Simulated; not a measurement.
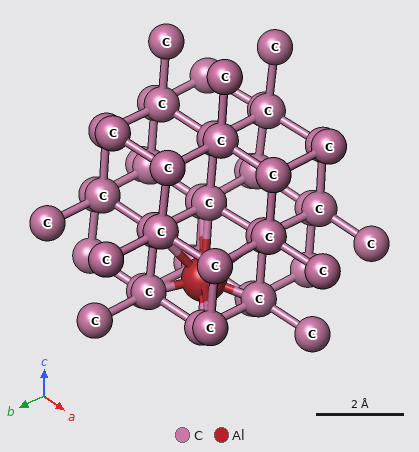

Starting structure of a defect cell of composition C₂₁₆Al. Style: ball-and-stick. Shown: the atoms within 4.2 Å of the atom that moves most (axes of the cell of the calculation (origin shifted)), from a free direction.

These are results of an electronic-structure code, DFT, PBEsol, PAW, plane waves, not measurements.

Set-up: plane-wave cutoff 420 eV; k-point mesh 1 × 1 × 1; mesh shifted by (0.25, 0.25, 0.25); collinear spin; atoms relaxed in a fixed cell; force threshold 0.03 eV/Å; at most 80 steps.

```
CELL_PARAMETERS angstrom
10.66141 0.00000 0.00000
0.00000 10.66141 0.00000
0.00000 0.00000 10.66141
ATOMIC_POSITIONS crystal
C 0.99834 0.00520 0.00173
C 0.99962 0.00030 0.33525
C 0.00110 0.99841 0.66867
C 0.00034 0.33725 0.99958
C 0.99719 0.33519 0.33524
C 0.00097 0.33305 0.66724
C 0.99930 0.66757 0.00237
C 0.00075 0.66726 0.33253
C 0.00026 0.66536 0.66645
C 0.33591 0.99955 0.99901
C 0.33245 0.00393 0.33193
C 0.33115 0.00216 0.66553
C 0.33263 0.33610 0.99938
C 0.33471 0.33328 0.33124
C 0.33384 0.33098 0.66447
C 0.33374 0.67048 0.99813
C 0.33431 0.66257 0.33102
C 0.33128 0.66459 0.65981
C 0.67045 0.99774 0.00170
C 0.66527 0.00004 0.33176
C 0.66810 0.00188 0.66810
C 0.66342 0.32938 0.00107
C 0.67103 0.33203 0.33228
C 0.66766 0.33166 0.66502
C 0.66740 0.66721 0.00097
C 0.66828 0.66477 0.33326
C 0.66426 0.66770 0.66890
C 0.08509 0.08313 0.08620
C 0.08373 0.08227 0.41928
C 0.08508 0.08600 0.75116
C 0.08468 0.41901 0.08284
C 0.08209 0.41496 0.41733
C 0.08416 0.41940 0.75054
C 0.07890 0.74833 0.08280
C 0.08328 0.74896 0.41512
C 0.08209 0.74975 0.74781
C 0.41535 0.08480 0.08303
C 0.41559 0.08187 0.41244
C 0.42248 0.08220 0.75043
C 0.41851 0.41759 0.08283
C 0.41547 0.41624 0.41689
C 0.41701 0.41761 0.75252
C 0.41603 0.75070 0.08428
C 0.42023 0.74927 0.41815
C 0.41832 0.75045 0.75125
C 0.74774 0.08524 0.08607
C 0.75229 0.08336 0.41446
C 0.75020 0.08580 0.75018
C 0.75241 0.41751 0.08361
C 0.75143 0.41626 0.41502
C 0.75056 0.41496 0.74851
C 0.75083 0.74901 0.08148
C 0.74861 0.75194 0.41733
C 0.75025 0.75049 0.75122
C 0.16580 0.17201 0.00135
C 0.17072 0.16831 0.33322
C 0.16640 0.16819 0.66678
C 0.16949 0.49956 0.00178
C 0.16839 0.49899 0.33349
C 0.16784 0.49729 0.66227
C 0.16787 0.83326 0.99903
C 0.16561 0.83382 0.33235
C 0.17074 0.83522 0.66664
C 0.50315 0.16708 0.99719
C 0.50165 0.16767 0.33315
C 0.49652 0.16789 0.66426
C 0.50101 0.49770 0.99956
C 0.50174 0.50160 0.33141
C 0.49914 0.50340 0.66599
C 0.49996 0.83505 0.99910
C 0.50028 0.83160 0.33617
C 0.49948 0.83396 0.67271
C 0.83329 0.16712 0.99876
C 0.83068 0.16890 0.33258
C 0.83615 0.16832 0.66792
C 0.83345 0.50052 0.00061
C 0.83541 0.49772 0.33342
C 0.83381 0.50132 0.66144
C 0.83175 0.83264 0.00095
C 0.83429 0.83380 0.33487
C 0.83116 0.83183 0.67045
C 0.25004 0.25348 0.08369
C 0.24960 0.25277 0.41739
C 0.24709 0.25544 0.75239
C 0.24945 0.58345 0.08177
C 0.24783 0.58139 0.41948
C 0.24858 0.58058 0.74955
C 0.25238 0.91330 0.08583
C 0.25043 0.91460 0.41703
C 0.24988 0.91766 0.74794
C 0.58426 0.25218 0.08603
C 0.58179 0.24944 0.41666
C 0.58486 0.25148 0.75000
C 0.58038 0.58489 0.08181
C 0.58139 0.58350 0.41378
C 0.58248 0.58627 0.74731
C 0.58332 0.91678 0.08219
C 0.58242 0.91544 0.41445
C 0.58466 0.91792 0.75306
C 0.91716 0.25099 0.08631
C 0.91731 0.24909 0.41509
C 0.91473 0.24802 0.74893
C 0.91827 0.58132 0.08198
C 0.92121 0.58410 0.41721
C 0.91370 0.58313 0.74973
C 0.91658 0.91197 0.08262
C 0.91676 0.91939 0.41972
C 0.91830 0.91635 0.75022
C 0.16808 0.99929 0.16689
C 0.16806 0.99936 0.50210
C 0.16633 0.00125 0.83314
C 0.16460 0.33462 0.16995
C 0.16459 0.33378 0.50192
C 0.16553 0.33252 0.83255
C 0.16621 0.66444 0.17048
C 0.16856 0.66980 0.49964
C 0.16965 0.66700 0.83410
C 0.50177 0.99983 0.16678
C 0.50000 0.00158 0.49726
C 0.49769 0.99749 0.83783
C 0.49949 0.33363 0.16708
C 0.50098 0.33756 0.50082
C 0.49828 0.33324 0.83655
C 0.49865 0.66775 0.16765
C 0.50151 0.66534 0.49852
C 0.50006 0.66956 0.83117
C 0.83081 0.99789 0.16470
C 0.83470 0.00581 0.50379
C 0.83369 0.99992 0.83029
C 0.83373 0.33464 0.16468
C 0.83061 0.33590 0.49754
C 0.83637 0.33334 0.83462
C 0.83375 0.66548 0.16434
C 0.83196 0.66949 0.50004
C 0.83348 0.66588 0.83322
C 0.25219 0.08250 0.24817
C 0.24759 0.08413 0.58330
C 0.24934 0.08518 0.91708
C 0.25140 0.41359 0.24943
C 0.24970 0.41588 0.58266
C 0.25375 0.41860 0.91599
C 0.25204 0.74915 0.25151
C 0.25059 0.75062 0.58352
C 0.24718 0.74845 0.91311
C 0.58512 0.08334 0.25127
C 0.58413 0.08174 0.58266
C 0.58391 0.08386 0.91890
C 0.58303 0.41595 0.25207
C 0.58373 0.41271 0.58212
C 0.58445 0.41428 0.91537
C 0.58204 0.74814 0.25106
C 0.58175 0.75021 0.58513
C 0.58242 0.74849 0.92064
C 0.91822 0.08189 0.25028
C 0.91719 0.08345 0.58337
C 0.91519 0.08409 0.91826
C 0.91993 0.41900 0.25072
C 0.91698 0.41527 0.58488
C 0.91529 0.41496 0.91634
C 0.91723 0.75288 0.25307
C 0.91921 0.74972 0.58190
C 0.91795 0.74894 0.91927
C 0.99983 0.16652 0.16856
C 0.00108 0.16787 0.49651
C 0.00110 0.16841 0.83674
C 0.99854 0.50017 0.16779
C 0.99742 0.49936 0.50058
C 0.99935 0.50038 0.83385
C 0.00035 0.82939 0.16421
C 0.00004 0.83472 0.50026
C 0.00208 0.83423 0.83256
C 0.33494 0.16457 0.16702
C 0.33241 0.16536 0.50113
C 0.33530 0.16709 0.83200
C 0.33441 0.50034 0.16495
C 0.33398 0.49713 0.49812
C 0.33497 0.50070 0.83077
C 0.33204 0.83611 0.16568
C 0.33062 0.83429 0.50288
C 0.33209 0.83163 0.83422
C 0.66458 0.16734 0.16350
C 0.66720 0.16683 0.50077
C 0.66753 0.16562 0.83380
C 0.66715 0.49783 0.16501
C 0.66362 0.49923 0.50074
C 0.66861 0.49801 0.83364
C 0.66944 0.83023 0.16546
C 0.66870 0.83127 0.50120
C 0.66554 0.83584 0.83310
C 0.08315 0.25093 0.24733
C 0.08448 0.24606 0.58344
C 0.08068 0.24879 0.91725
C 0.08502 0.58281 0.24938
C 0.08460 0.58174 0.58260
C 0.08444 0.58338 0.91175
C 0.08068 0.91523 0.24892
C 0.08248 0.91584 0.58297
C 0.08070 0.91341 0.91841
C 0.41467 0.25149 0.24775
C 0.41608 0.24831 0.58386
C 0.41402 0.25068 0.91228
C 0.41744 0.58478 0.25096
C 0.41639 0.58294 0.58405
C 0.41714 0.57913 0.91731
C 0.42023 0.91407 0.24762
C 0.41454 0.91599 0.58128
C 0.42140 0.91824 0.91542
C 0.75124 0.25209 0.24866
C 0.74827 0.24895 0.58597
C 0.75075 0.24790 0.91958
C 0.75017 0.58205 0.24822
C 0.74944 0.58292 0.58455
C 0.74858 0.58411 0.91794
C 0.74838 0.91855 0.24961
C 0.74944 0.91573 0.58477
C 0.74831 0.91827 0.91358
Al 0.58177 0.58038 0.20852
```

Question: What does the optimiser find from here?

Answer: The energy falls by 26.289 eV per cell of the calculation in 16 geometry steps. Largest force component: 44 eV/Å at the start, 0.0058 eV/Å at the end. The atom that moves furthest is C68 (0.45 Å along [1 −2 2]). By element the largest moves are C 0.45 Å, Al 0.34 Å. The cell stays as it was. Among the contacts that change: C68–C202 1.526 → 2.360 Å, C94–C184 1.582 → 2.361 Å, C94–Al217 1.352 → 1.801 Å, C124–Al217 1.357 → 1.777 Å. Bonds break, among them: C68–C202 (1.53 → 2.36 Å). Among the angles between lasting bonds that change: C41–C68–Al217 167.6° → 145.5°, C49–C184–Al217 165.3° → 145.5°, C121–C148–Al217 113.3° → 99.1°. The program noted that the starting moments weren't kept. Cost: 65 s on 1 × NVIDIA GB300 Max-Q with 8 threads of Arm Neoverse-V2, peak memory 2.4 GiB.

After the run, drawn alike:

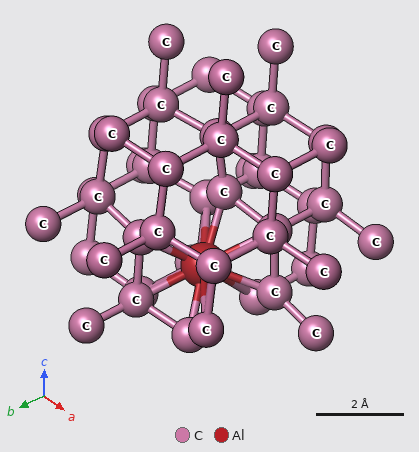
